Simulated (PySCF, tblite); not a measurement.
# COP−: protonation

What do calculations give for the protonation of COP− (`[O-]C#P`)?

Programs: tblite 0.8.0 and PySCF 2.14.0, with routines of our own; each step states its level. All values are computed. Atoms count from 0.

### Step 1. The starting structure

3 atoms, charge -1, multiplicity 1; geometry from: start built from the parent or by distance geometry.

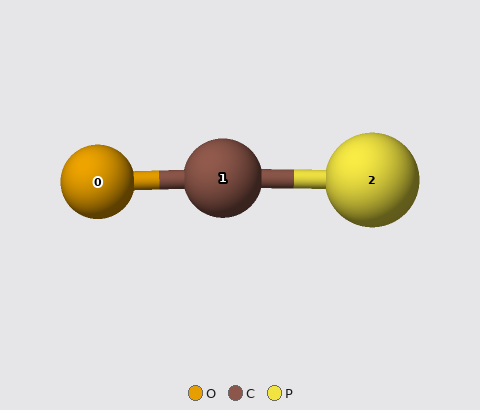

The starting geometry (oxygen amber, carbon brown, phosphorus yellow).

### Step 2. Optimising the geometry with GFN2-xTB

What the job is given:

```
{"job": {"kind": "relax", "xc": "GFN2-xTB", "basis": "xTB"}, "charge": -1, "multiplicity": 1}
O     -1.394300     0.140100    -0.005300
C     -0.076800     0.118500    -0.023000
P      1.494200     0.046700     0.003200
```

Run with:

```console
$ OMP_NUM_THREADS=1 python redox_run.py task.json out
```

One launch serves the whole session: the jobs run in the order shown.

Output:

```text
step      E/eV     max force
  0    -242.19418    6.841
  1    -242.26552   10.760
  2    -242.64657    2.264
  3    -242.68187    0.613
  4    -242.68401    0.163
  5    -242.68423    0.084
  6    -242.68462    0.113
  7    -242.68483    0.092
  8    -242.68487    0.026
  9    -242.68487    0.002
```

Step by step:

| step | energy from step 0 (eV) | largest force (eV/Å) |
| --- | --- | --- |
| 0 | 0.0000 | 6.8412 |
| 1 | -0.0713 | 10.7596 |
| 2 | -0.4524 | 2.2641 |
| 3 | -0.4877 | 0.6130 |
| 4 | -0.4898 | 0.1633 |
| 5 | -0.4901 | 0.0835 |
| 6 | -0.4904 | 0.1135 |
| 7 | -0.4907 | 0.0925 |
| 8 | -0.4907 | 0.0260 |
| 9 | -0.4907 | 0.0020 |

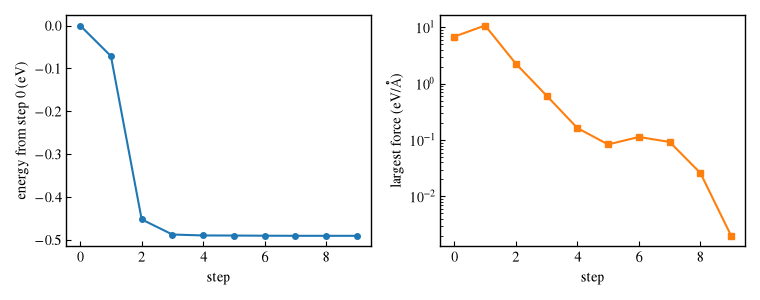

Energy and force, step by step.

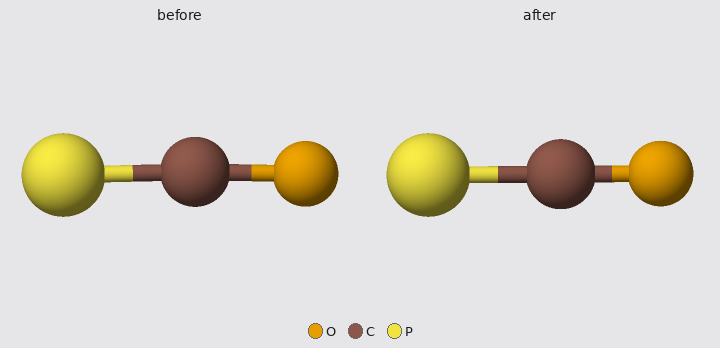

The geometry before (left) and after (right).

Close pairs (by a distance rule), those that changed most:

| bond | before (Å) | after (Å) | change (Å) |
| --- | --- | --- | --- |
| O0–C1 | 1.318 | 1.191 | -0.126 |
| C1–P2 | 1.573 | 1.580 | +0.007 |

The final coordinates are the input of the step that follows.

### Step 3. Infrared spectrum with GFN2-xTB

What the job is given:

```
{"job": {"kind": "ir", "xc": "GFN2-xTB", "basis": "xTB"}, "charge": -1, "multiplicity": 1}
O     -1.312642     0.145664    -0.013506
C     -0.121856     0.106044    -0.008834
P      1.457460     0.053622    -0.002766
```

Output:

```text
mode    cm-1     km/mol
  1     391.1     36.28
  2     391.1     36.26
  3     955.6     35.65
  4    2040.4   1350.89
ZPE 22.598  H(298)-E 33.061  G(298)-E -36.894 kJ/mol  S 234.63 J/(mol K)
```

The strongest bands and the atoms that carry them (share of the mass-weighted mode):

| cm⁻¹ | km/mol | atoms |
| --- | --- | --- |
| 391 | 36.3 | C1 76 %, O0 19 % |
| 391 | 36.3 | C1 76 %, O0 19 % |
| 956 | 35.6 | O0 51 %, P2 43 % |
| 2040 | 1350.9 | C1 74 %, O0 22 % |

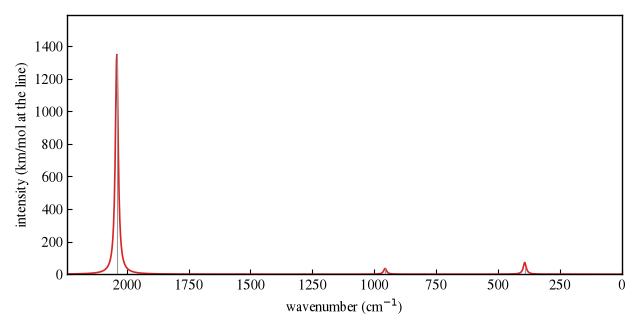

The infrared spectrum from these modes, unscaled. Lines are broadened to a width of 14 cm⁻¹ (Lorentzian).

### Step 4. Geometry optimisation at PBE0-D3(BJ)/ma-def2-SVP

What the job is given:

```
{"job": {"xc": "PBE0", "basis": "ma-def2-SVP", "d3": "d3bj", "grid": 1, "kind": "geom"}, "charge": -1, "multiplicity": 1}
O     -1.312642     0.145664    -0.013506
C     -0.121856     0.106044    -0.008834
P      1.457460     0.053622    -0.002766
```

Output:

```text
step   0  E = -454.28256030  max force = 0.042831
step   1  E = -454.28430161  max force = 0.012740
step   2  E = -454.28441622  max force = 0.001349
step   3  E = -454.28441797  max force = 0.000037
optimisation converged
```

Run time: 2.2 s. Hardware: 1 thread of Arm Neoverse V2, shared host.

Along the way:

| step | energy from step 0 (eV) | largest force component (eV/Å) |
| --- | --- | --- |
| 0 | 0.0000 | 2.2025 |
| 1 | -0.0474 | 0.6551 |
| 2 | -0.0505 | 0.0694 |
| 3 | -0.0505 | 0.0019 |

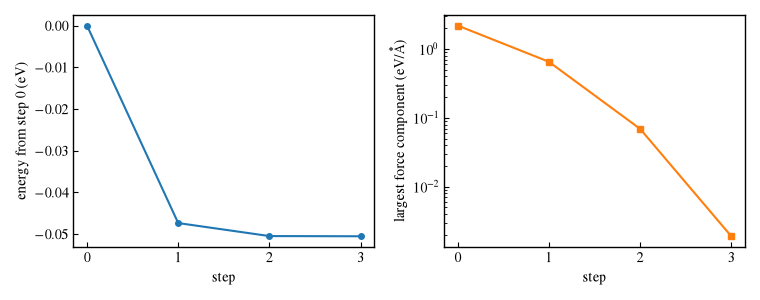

Energy and force, step by step.

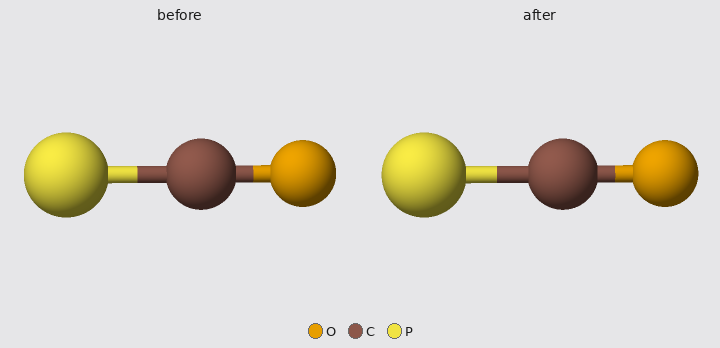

Before and after, at one scale.

Distances of close pairs at the start and the end, largest changes first:

| bond | before (Å) | after (Å) | change (Å) |
| --- | --- | --- | --- |
| C1–P2 | 1.580 | 1.626 | +0.046 |
| O0–C1 | 1.191 | 1.197 | +0.005 |

The final coordinates are the input of the step that follows.

| at the end point | value |
| --- | --- |
| point group (found at 0.08 Å tolerance) | Cinfv |
| rotational constants (GHz, main isotopes) | 5.725, 5.725 |

### Step 5. Harmonic vibrations (COP−): PBE0-D3(BJ)/ma-def2-SVP

What the job is given:

```
{"job": {"xc": "PBE0", "basis": "ma-def2-SVP", "d3": "d3bj", "grid": 2, "kind": "hessian"}, "charge": -1, "multiplicity": 1}
O     -1.331902     0.145999    -0.012041
C     -0.135620     0.106484    -0.007455
P      1.489369     0.052817    -0.001218
```

Output:

```text
coarse grid: 3800 points
cycle   1  E = -454.1434885705  dE =  2.898e-01  |g| = 5.942e-01  |ddm| = 2.285e+00
cycle   2  E = -453.8272371410  dE =  3.163e-01  |g| = 1.359e+00  |ddm| = 1.505e+00
cycle   3  E = -454.2109358082  dE = -3.837e-01  |g| = 2.085e-01  |ddm| = 1.142e+00
cycle   4  E = -454.2227529456  dE = -1.182e-02  |g| = 9.589e-02  |ddm| = 3.713e-01
cycle   5  E = -454.2253422304  dE = -2.589e-03  |g| = 3.448e-02  |ddm| = 1.293e-01
cycle   6  E = -454.2257102450  dE = -3.680e-04  |g| = 3.399e-03  |ddm| = 4.160e-02
cycle   7  E = -454.2257141192  dE = -3.874e-06  |g| = 1.654e-04  |ddm| = 4.551e-03
final grid: 34344 points
cycle   8  E = -454.2844058730  dE =  3.496e-06  |g| = 8.504e-03  |ddm| = 2.884e-02
cycle   9  E = -454.2843702270  dE =  3.565e-05  |g| = 1.611e-02  |ddm| = 1.521e-02
cycle  10  E = -454.2844192127  dE = -4.899e-05  |g| = 1.342e-03  |ddm| = 1.017e-02
cycle  11  E = -454.2844196934  dE = -4.807e-07  |g| = 5.338e-04  |ddm| = 2.009e-03
cycle  12  E = -454.2844197864  dE = -9.301e-08  |g| = 1.356e-05  |ddm| = 5.958e-04
cycle  13  E = -454.2844197865  dE = -7.299e-11  |g| = 3.079e-06  |ddm| = 3.905e-05
converged SCF energy = -454.2844197865

mode    cm-1
  1     499.9
  2     499.9
  3     834.6
  4    1912.4
ZPE 22.411  H(298)-E 32.448  G(298)-E -36.847 kJ/mol  S 232.41 J/(mol K)
```

It took 6.7 s on 1 thread of Arm Neoverse V2, shared host; peak memory 0.66 GiB.

Zero-point energy 22.41 kJ/mol (xTB gave 22.60).

### Step 6. Single point (COP−): M06-2X/ma-def2-TZVP

Geometry: PBE0-D3(BJ)/ma-def2-SVP.

What the job is given:

```
{"job": {"kind": "sp", "xc": "M06-2X", "basis": "ma-def2-TZVP", "grid": 3}, "charge": -1, "multiplicity": 1}
O     -1.331902     0.145999    -0.012041
C     -0.135620     0.106484    -0.007455
P      1.489369     0.052817    -0.001218
```

Output:

```text
coarse grid: 16776 points
cycle   1  E = -454.6390201683  dE =  3.022e-01  |g| = 5.996e-01  |ddm| = 1.611e+00
cycle   2  E = -454.5490901171  dE =  8.993e-02  |g| = 9.668e-01  |ddm| = 9.289e-01
cycle   3  E = -454.7124924621  dE = -1.634e-01  |g| = 1.225e-01  |ddm| = 5.226e-01
cycle   4  E = -454.7161535213  dE = -3.661e-03  |g| = 5.237e-02  |ddm| = 1.487e-01
cycle   5  E = -454.7168147516  dE = -6.612e-04  |g| = 1.934e-02  |ddm| = 4.995e-02
cycle   6  E = -454.7169197385  dE = -1.050e-04  |g| = 3.117e-03  |ddm| = 2.241e-02
cycle   7  E = -454.7169225894  dE = -2.851e-06  |g| = 2.949e-04  |ddm| = 4.041e-03
final grid: 47384 points
cycle   8  E = -454.7167539989  dE = -2.641e-06  |g| = 1.304e-03  |ddm| = 1.066e-02
cycle   9  E = -454.7167535929  dE =  4.061e-07  |g| = 1.931e-03  |ddm| = 1.586e-03
cycle  10  E = -454.7167542807  dE = -6.878e-07  |g| = 2.671e-04  |ddm| = 1.145e-03
cycle  11  E = -454.7167542935  dE = -1.283e-08  |g| = 1.077e-04  |ddm| = 2.714e-04
cycle  12  E = -454.7167542965  dE = -2.969e-09  |g| = 5.808e-05  |ddm| = 1.213e-04
converged SCF energy = -454.7167542965
```

Wall time 2.4 s (1 thread of Arm Neoverse V2, shared host).

### Step 7. Relaxing the molecule with GFN2-xTB

This step treats CHOP, `O=C=P`.

What the job is given:

```
{"job": {"kind": "relax", "xc": "GFN2-xTB", "basis": "xTB"}, "charge": 0, "multiplicity": 1}
O     -1.315700     0.139900    -0.017300
C     -0.146300     0.115100    -0.030500
P      1.506800     0.045200     0.002000
H      0.075500     1.146100     0.137600
```

Output:

```text
step      E/eV     max force
  0    -248.05528    4.462
  1    -248.23651    5.270
  2    -248.49706    1.677
  3    -248.69299    1.874
  4    -248.83689    1.670
  5    -248.99140    1.289
  6    -249.21188    2.756
  7    -249.37340    4.472
  8    -249.40942    5.896
  9    -249.44665    5.474
 10    -249.60898    3.081
 11    -249.67025    2.420
 12    -249.73481    0.519
 13    -249.74041    0.307
 14    -249.74244    0.346
 15    -249.74653    0.334
 16    -249.74880    0.208
 17    -249.74948    0.062
 18    -249.74954    0.026
 19    -249.74955    0.018
 20    -249.74957    0.024
 21    -249.74958    0.025
 22    -249.74959    0.012
 23    -249.74959    0.002
```

Step by step:

| step | energy from step 0 (eV) | largest force (eV/Å) |
| --- | --- | --- |
| 0 | 0.0000 | 4.4624 |
| 1 | -0.1812 | 5.2696 |
| 2 | -0.4418 | 1.6766 |
| 3 | -0.6377 | 1.8743 |
| 4 | -0.7816 | 1.6703 |
| 5 | -0.9361 | 1.2886 |
| 6 | -1.1566 | 2.7564 |
| 7 | -1.3181 | 4.4718 |
| 8 | -1.3541 | 5.8960 |
| 9 | -1.3914 | 5.4743 |
| 10 | -1.5537 | 3.0806 |
| 11 | -1.6150 | 2.4200 |
| 12 | -1.6795 | 0.5192 |
| 13 | -1.6851 | 0.3065 |
| 14 | -1.6872 | 0.3456 |
| 15 | -1.6912 | 0.3338 |
| 16 | -1.6935 | 0.2083 |
| 17 | -1.6942 | 0.0625 |
| 18 | -1.6943 | 0.0259 |
| 19 | -1.6943 | 0.0178 |
| 20 | -1.6943 | 0.0245 |
| 21 | -1.6943 | 0.0251 |
| 22 | -1.6943 | 0.0117 |
| 23 | -1.6943 | 0.0022 |

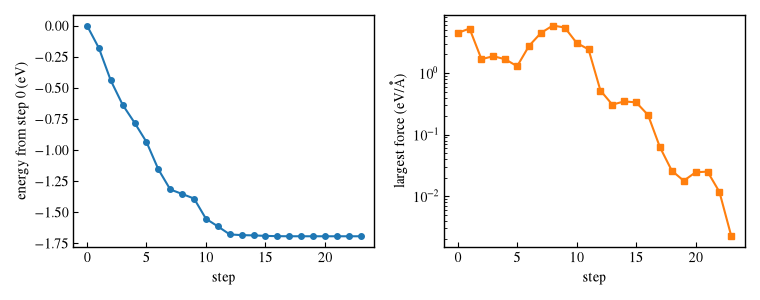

Energy and force, step by step.

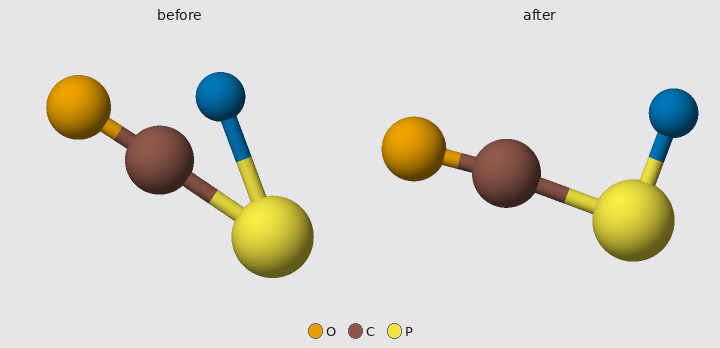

The geometry before (left) and after (right).

Distances of close pairs at the start and the end, largest changes first:

| bond | before (Å) | after (Å) | change (Å) |
| --- | --- | --- | --- |
| C1–H3 | 1.068 | 2.153 | +1.085 |
| P2–H3 | 1.811 | 1.392 | -0.418 |
| C1–P2 | 1.655 | 1.640 | -0.015 |
| O0–C1 | 1.170 | 1.158 | -0.012 |

The end geometry stands in the next job.

### Step 8. Harmonic vibrations with GFN2-xTB

What the job is given:

```
{"job": {"kind": "ir", "xc": "GFN2-xTB", "basis": "xTB"}, "charge": 0, "multiplicity": 1}
O     -1.534890    -0.390132    -0.092825
C     -0.428158    -0.052407    -0.042442
P      1.179222     0.270881     0.003237
H      0.904161     1.617940     0.223778
```

Output:

```text
mode    cm-1     km/mol
  1     311.3     19.32
  2     357.9      8.73
  3     793.0      4.25
  4     869.4      0.85
  5    2092.3    997.45
  6    2274.9     61.17
ZPE 40.068  H(298)-E 52.348  G(298)-E -25.306 kJ/mol  S 260.45 J/(mol K)
```

Which atoms move in the most intense modes:

| cm⁻¹ | km/mol | atoms |
| --- | --- | --- |
| 311 | 19.3 | C1 57 %, H3 21 %, O0 19 % |
| 358 | 8.7 | C1 75 %, O0 19 % |
| 793 | 4.2 | H3 67 %, C1 16 %, O0 11 % |
| 869 | 0.8 | P2 44 %, O0 32 %, C1 16 % |
| 2092 | 997.5 | C1 67 %, O0 31 % |
| 2275 | 61.2 | H3 96 % |

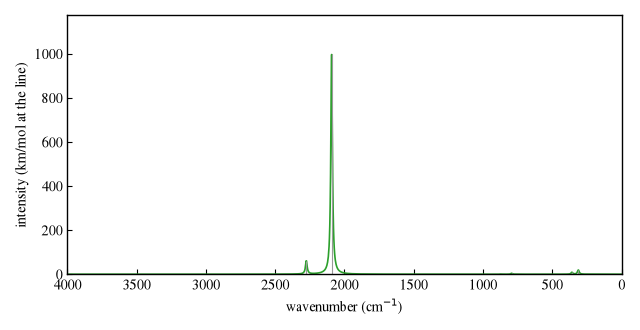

The infrared spectrum from these modes, unscaled. Lines are broadened to a width of 14 cm⁻¹ (Lorentzian).

### Step 9. Geometry optimisation at PBE0-D3(BJ)/ma-def2-SVP

This step treats CHOP, `O=C=P`.

What the job is given:

```
{"job": {"xc": "PBE0", "basis": "ma-def2-SVP", "d3": "d3bj", "grid": 1, "kind": "geom"}, "charge": 0, "multiplicity": 1}
O     -1.534890    -0.390132    -0.092825
C     -0.428158    -0.052407    -0.042442
P      1.179222     0.270881     0.003237
H      0.904161     1.617940     0.223778
```

Output:

```text
step   0  E = -454.80988393  max force = 0.035128
step   1  E = -454.81166848  max force = 0.005773
step   2  E = -454.81173479  max force = 0.002207
step   3  E = -454.81177711  max force = 0.000479
step   4  E = -454.81177894  max force = 0.000152
optimisation converged
```

Run time: 3.1 s. Hardware: 1 thread of Arm Neoverse V2, shared host.

Step by step:

| step | energy from step 0 (eV) | largest force component (eV/Å) |
| --- | --- | --- |
| 0 | 0.0000 | 1.8064 |
| 1 | -0.0486 | 0.2969 |
| 2 | -0.0504 | 0.1135 |
| 3 | -0.0515 | 0.0246 |
| 4 | -0.0516 | 0.0078 |

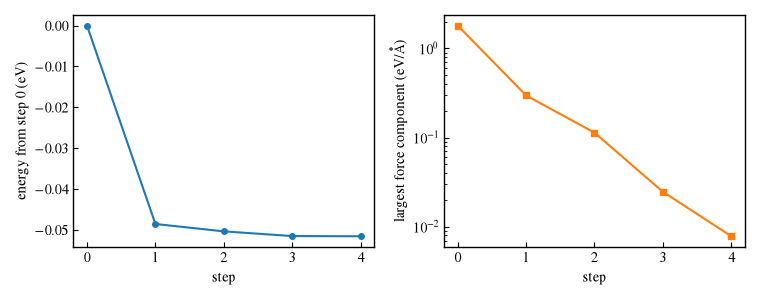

Energy and largest force along the relaxation.

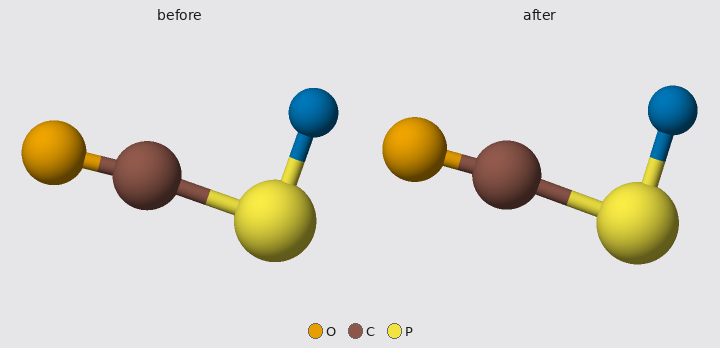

The geometry before (left) and after (right).

Distances of close pairs at the start and the end, largest changes first:

| bond | before (Å) | after (Å) | change (Å) |
| --- | --- | --- | --- |
| C1–P2 | 1.640 | 1.684 | +0.044 |
| P2–H3 | 1.392 | 1.432 | +0.039 |
| O0–C1 | 1.158 | 1.153 | -0.005 |

The end geometry stands in the next job.

| at the end point | value |
| --- | --- |
| point group (found at 0.08 Å tolerance) | Cs |
| rotational constants (GHz, main isotopes) | 251.0, 5.562, 5.441 |
| dipole moment (D) | 0.98 |

### Step 10. Harmonic vibrations (CHOP, O=C=P): PBE0-D3(BJ)/ma-def2-SVP

What the job is given:

```
{"job": {"xc": "PBE0", "basis": "ma-def2-SVP", "d3": "d3bj", "grid": 2, "kind": "hessian"}, "charge": 0, "multiplicity": 1}
O     -1.547109    -0.366917    -0.067428
C     -0.435726    -0.061815    -0.035947
P      1.218860     0.250910    -0.013605
H      0.881987     1.624686     0.207319
```

Output:

```text
coarse grid: 4416 points
cycle   1  E = -454.6900491654  dE =  3.892e-01  |g| = 5.529e-01  |ddm| = 2.363e+00
cycle   2  E = -454.3974279504  dE =  2.926e-01  |g| = 1.356e+00  |ddm| = 1.218e+00
cycle   3  E = -454.7480310392  dE = -3.506e-01  |g| = 1.116e-01  |ddm| = 8.822e-01
cycle   4  E = -454.7509462451  dE = -2.915e-03  |g| = 6.334e-02  |ddm| = 2.124e-01
cycle   5  E = -454.7522516229  dE = -1.305e-03  |g| = 8.848e-03  |ddm| = 7.876e-02
cycle   6  E = -454.7522760897  dE = -2.447e-05  |g| = 1.902e-03  |ddm| = 1.322e-02
cycle   7  E = -454.7522772656  dE = -1.176e-06  |g| = 3.116e-04  |ddm| = 2.621e-03
final grid: 39720 points
cycle   8  E = -454.8117635190  dE =  4.061e-06  |g| = 9.488e-03  |ddm| = 2.780e-02
cycle   9  E = -454.8117066596  dE =  5.686e-05  |g| = 1.981e-02  |ddm| = 1.786e-02
cycle  10  E = -454.8117799150  dE = -7.326e-05  |g| = 1.437e-03  |ddm| = 1.249e-02
cycle  11  E = -454.8117805339  dE = -6.189e-07  |g| = 4.010e-04  |ddm| = 2.195e-03
cycle  12  E = -454.8117805872  dE = -5.331e-08  |g| = 3.689e-05  |ddm| = 5.006e-04
cycle  13  E = -454.8117805876  dE = -4.258e-10  |g| = 1.237e-05  |ddm| = 5.579e-05
cycle  14  E = -454.8117805877  dE = -5.571e-11  |g| = 1.799e-06  |ddm| = 1.950e-05
converged SCF energy = -454.8117805877

mode    cm-1
  1     382.6
  2     466.2
  3     734.3
  4     854.2
  5    2137.5
  6    2395.6
ZPE 41.692  H(298)-E 53.554  G(298)-E -23.430 kJ/mol  S 258.21 J/(mol K)
```

It took 15 s on 1 thread of Arm Neoverse V2, shared host; peak memory 0.82 GiB.

Zero-point energy 41.69 kJ/mol (xTB gave 40.07).

### Step 11. Single point (CHOP, O=C=P): M06-2X/ma-def2-TZVP

Geometry: PBE0-D3(BJ)/ma-def2-SVP.

What the job is given:

```
{"job": {"kind": "sp", "xc": "M06-2X", "basis": "ma-def2-TZVP", "grid": 3}, "charge": 0, "multiplicity": 1}
O     -1.547109    -0.366917    -0.067428
C     -0.435726    -0.061815    -0.035947
P      1.218860     0.250910    -0.013605
H      0.881987     1.624686     0.207319
```

Output:

```text
coarse grid: 19248 points
cycle   1  E = -455.1713659590  dE =  4.294e-01  |g| = 6.023e-01  |ddm| = 1.678e+00
cycle   2  E = -455.0275001380  dE =  1.439e-01  |g| = 1.113e+00  |ddm| = 7.942e-01
cycle   3  E = -455.2459308612  dE = -2.184e-01  |g| = 6.812e-02  |ddm| = 4.856e-01
cycle   4  E = -455.2466961455  dE = -7.653e-04  |g| = 4.768e-02  |ddm| = 9.002e-02
cycle   5  E = -455.2473128533  dE = -6.167e-04  |g| = 8.051e-03  |ddm| = 4.314e-02
cycle   6  E = -455.2473361050  dE = -2.325e-05  |g| = 2.361e-03  |ddm| = 9.666e-03
cycle   7  E = -455.2473390334  dE = -2.928e-06  |g| = 8.271e-04  |ddm| = 3.642e-03
final grid: 57192 points
cycle   8  E = -455.2471084860  dE = -4.147e-06  |g| = 1.557e-03  |ddm| = 9.856e-03
cycle   9  E = -455.2471083943  dE =  9.167e-08  |g| = 1.828e-03  |ddm| = 1.819e-03
cycle  10  E = -455.2471090045  dE = -6.101e-07  |g| = 3.398e-04  |ddm| = 1.066e-03
cycle  11  E = -455.2471090318  dE = -2.729e-08  |g| = 1.648e-04  |ddm| = 3.082e-04
cycle  12  E = -455.2471090397  dE = -7.968e-09  |g| = 9.126e-05  |ddm| = 1.957e-04
converged SCF energy = -455.2471090397
```

Run time: 3 s. Hardware: 1 thread of Arm Neoverse V2, shared host.

[end of part 1 of 3]
